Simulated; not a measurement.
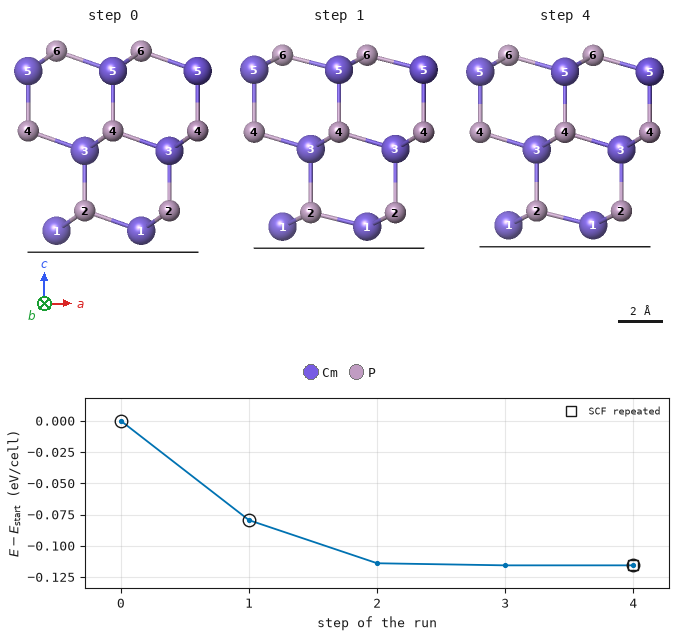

Frames of a relaxation of a slab of composition CmP (cut from the F-43m phase), marked on the history of the run. A ball-and-stick model of the 2 × 2 repeat of the cell, outlined in the plane, without the vacuum, seen along the b axis.

The slab is the (1 1 1) face of CmP.

All numbers below come from DFT PBE+U, scalar-relativistic, plane waves, PAW. Settings: plane-wave cutoff 420 eV; k-point mesh 6 × 6 × 1; occupations gaussian; smearing width 0.05 eV; U Cm 4.0 eV; collinear spin; dipole correction; atoms relaxed in a fixed cell; force threshold 0.02 eV/Å; at most 60 steps.

What happens along the run?

Answer. Over 3 accepted moves (4 points after the start) the energy falls by 0.116 eV per cell of the calculation. Largest force component: 0.74 eV/Å at the start, 0.0042 eV/Å at the end. 1 step only repeated the SCF at the same geometry. Cm1 moves most relative to the structure's centre: 0.25 Å along the normal (+c). Largest moves by element: Cm 0.25 Å, P 0.20 Å. The cell stays as it was. Some distances before and after: Cm1–P2 2.782 → 2.706 Å, P2–Cm3 2.782 → 2.854 Å, Cm5–P6 2.782 → 2.731 Å, Cm3–P4 2.782 → 2.743 Å. Among the angles between lasting bonds that change: Cm1–P2–Cm3 109.5° → 104.2°, P2–Cm1–P2 109.5° → 114.2°, Cm1–P2–Cm1 109.5° → 114.2°. The run may lie on a higher electronic state than the lowest, so the end point isn't shown to be the ground-state structure. Cost: 25 s on 4 threads of Intel(R) Xeon(R) 6975P-C (Granite Rapids), on a shared host, peak memory 1.1 GiB. From step 0 to 1: Cm and P atoms move most (0.19 Å), energy −79.5 meV per cell of the calculation. From step 1 to 4: Cm5 moves most (0.09 Å), energy −36.2 meV per cell of the calculation.

```json
{"step": "0", "E − E(0), meV/atom": "0.00", "largest force component, eV/Å": "0.7426", "note": ""}
{"step": "1", "E − E(0), meV/atom": "-13.25", "largest force component, eV/Å": "0.4715", "note": ""}
{"step": "2", "E − E(0), meV/atom": "-18.99", "largest force component, eV/Å": "0.1124", "note": ""}
{"step": "3", "E − E(0), meV/atom": "-19.27", "largest force component, eV/Å": "0.0042", "note": ""}
{"step": "4", "E − E(0), meV/atom": "-19.27", "largest force component, eV/Å": "0.0042", "note": "same geometry, SCF repeated"}
```
